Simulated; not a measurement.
# antimonene bilayer, AA': gap against applied field, fitted and tested on a withheld row

System: antimonene bilayer, AA', 4 Sb in the cell. Cell as run: a = 3.996, b = 3.996, c = 25.152 Å, angles 90.0, 90.0, 120.0°, 4 atoms. From the study “Antimonene bilayer (AA') in a perpendicular field”.

Method: plane-wave DFT, PBEsol-D3(BJ), built-in PAW; response to a field along the normal, atoms held. Semilocal functionals give gaps that are too small, and excitons are not included. The field series itself is without spin-orbit coupling.

The smaller of the gaps on the path and on the k-mesh, counted as 0 under 0.03 eV.

The table, with one value held back:

```csv
applied field (V/Å),gap (eV)
-0.25,0.5741
-0.03,0.6546
0,0.6567
0.03,0.6546
0.15,?
0.25,0.5741
```

**Question.** What gap should the row at applied field = 0.15 V/Å hold? Fit a suitable law to the other rows.

**Law.** A field shifts band edges to first order where they sit on different layers and to second order through mixing, so the gap is fitted as a parabola in the field. In symbols, E_g = c0 + c1 F + c2 F², with gap in eV.

**Fit.** Least squares on 5 rows gives c0 = 0.65609, c1 = 0 and c2 = -1.31191.

```csv
applied field (V/Å),computed,fit,computed − fit
-0.25,0.5741,0.57410,0.00000
-0.03,0.6546,0.65491,-0.00031
0,0.6567,0.65609,0.00061
0.03,0.6546,0.65491,-0.00031
0.25,0.5741,0.57410,0.00000
```

The linear term is 0 eV per V/Å and the quadratic one -1.31 eV per (V/Å)².

**Prediction.** At applied field = 0.15 V/Å the law predicts 0.62657 eV. The computed value is 0.6185 eV, 0.00807 below the prediction (1.3 % of it). The row lies between fitted rows, so this is an interpolation. The miss is 24 times the rms residual of the fit, 0.00034.

So the prediction fails: the law follows the fitted rows but not this one.

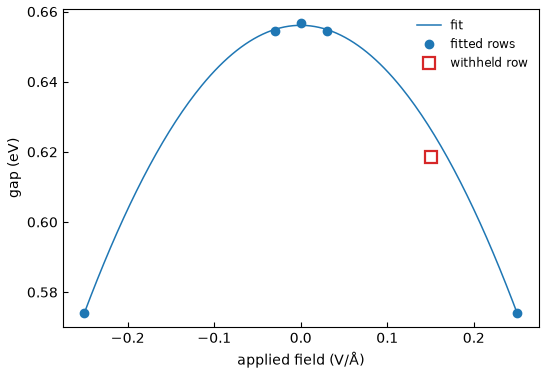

The rows, the fitted law and the withheld row.

Measured cost of this study's runs, whether or not they are used above (PBEsol-D3(BJ), Sb, 4 atoms, k-mesh 12×12×1, cutoff 420 eV), all on 4 threads of Arm Neoverse V2, shared host:

| run | runs | wall time |
| --- | --- | --- |
| SCF, bands and DOS | 2 | 17 s each |
| SCF and bands | 4 | 11 s each |

[Logs are printed without paths, hosts, clocks, repeated set-up lines and the standing remarks that a program may print on its own settings, such as how far it seeks lower states.]

[Hosts, paths, dates, database ids (printed as entryN), source tags and the programs' standing remarks are cut or masked in the printed files.]

[Maps of the electrostatic potential energy from the program leave out the sawtooth potential of an applied field or a dipole correction, so their vacuum need not be flat; planar profiles and work functions include it.]
